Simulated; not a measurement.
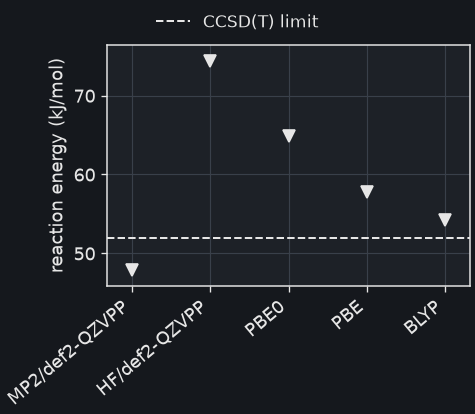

Electronic reaction energy of GaSi₂H₇ ([SiH3][SiH2][GaH2]) + C₂H₇N (CCN) → C₂H₈GaN (C[CH](N)[GaH2]) + Si₂H₆ ([SiH3][SiH3]) (SMILES in brackets) at several levels (functionals in def2-TZVPP unless a basis is named), isolated molecules at PBE0-D4 triple-zeta geometries, minima by their frequencies, no zero-point or thermal terms. The line is frozen-core CCSD(T) at the basis limit (MP2 extrapolated from triple and quadruple zeta, plus CCSD(T) less MP2 in a smaller set). The distance of MP2/def2-QZVPP to the limit includes basis error.

Question: What range do the values span, the line included?

Answer: From 47.9 kJ/mol (MP2/def2-QZVPP) to 74.4 kJ/mol (HF/def2-QZVPP).

Question: Which level comes closest to the line (CCSD(T) limit), and which misses most?

Answer: Closest BLYP (54.2 kJ/mol), against 52.0 kJ/mol; farthest HF/def2-QZVPP (74.4 kJ/mol).

Known limits of this run: no scalar relativity up to krypton; outer-core shells are correlated without core-valence functions, which makes the correlated values less sure.
